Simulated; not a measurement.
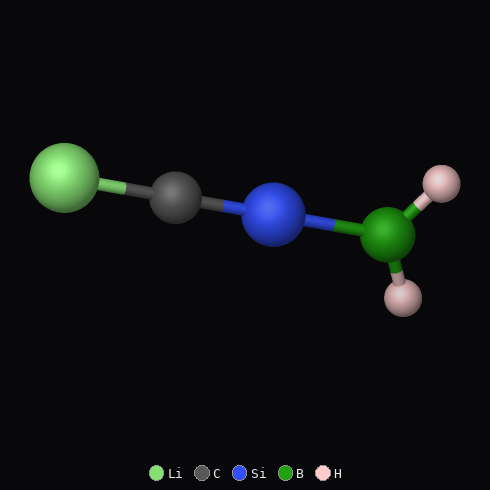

The computed structure is the end point of a PBE0-D4/def2-TZVP optimisation. No frequency run is at hand to confirm it as a minimum. Level of theory: RKS PBE0-D4/def2-TZVPP.

Computed properties:

The species is CH2BLiSi.
- HOMO energy (Kohn–Sham orbital): −5.33 eV
- LUMO energy (Kohn–Sham orbital): −2.44 eV
- HOMO–LUMO gap: 2.89 eV

The PBE0-D4/def2-TZVPP run behind this (6 atoms in its input) took 1.6 s on 2 threads of Arm Neoverse V1. The host was shared, and the program was a development build.
